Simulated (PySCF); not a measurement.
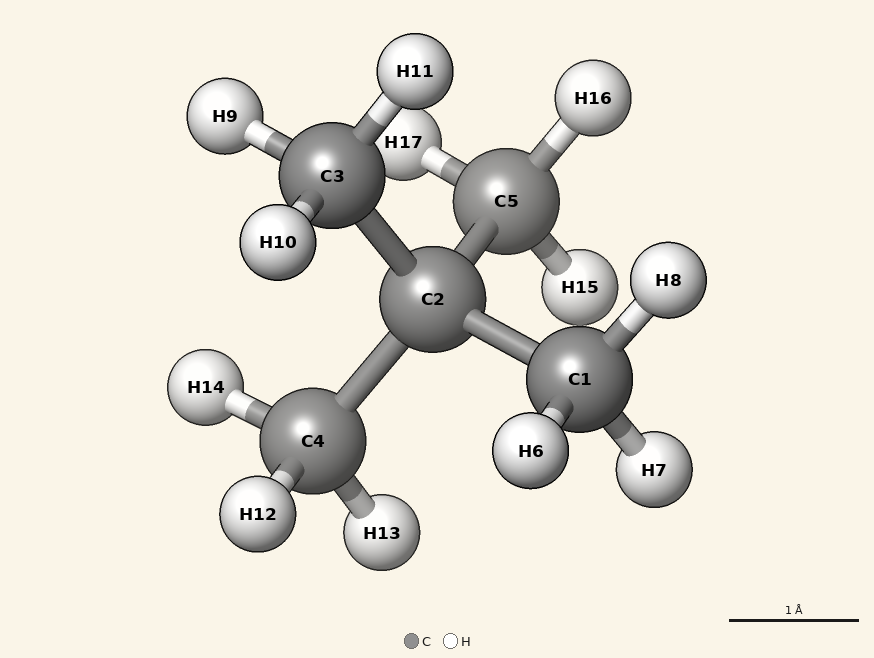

The atoms are numbered. The computed structure is the end point of a PBE0-D3(BJ)/def2-SVP optimisation. No frequency run is at hand to confirm it as a minimum.

Which atoms are bonded, and how long are the bonds?

| bond | length (Å) | order |
| --- | --- | --- |
| C1–C2 | 1.530 | single |
| C1–H6 | 1.102 | single |
| C1–H7 | 1.102 | single |
| C1–H8 | 1.102 | single |
| C2–C3 | 1.530 | single |
| C2–C4 | 1.530 | single |
| C2–C5 | 1.530 | single |
| C3–H9 | 1.102 | single |
| C3–H10 | 1.102 | single |
| C3–H11 | 1.102 | single |
| C4–H12 | 1.102 | single |
| C4–H13 | 1.102 | single |
| C4–H14 | 1.102 | single |
| C5–H15 | 1.102 | single |
| C5–H16 | 1.102 | single |
| C5–H17 | 1.102 | single |

The PBE0-D3(BJ)/def2-SVP geometry optimisation behind this (17 atoms in its input) took 38 s (wall time) on one thread (processor not recorded).
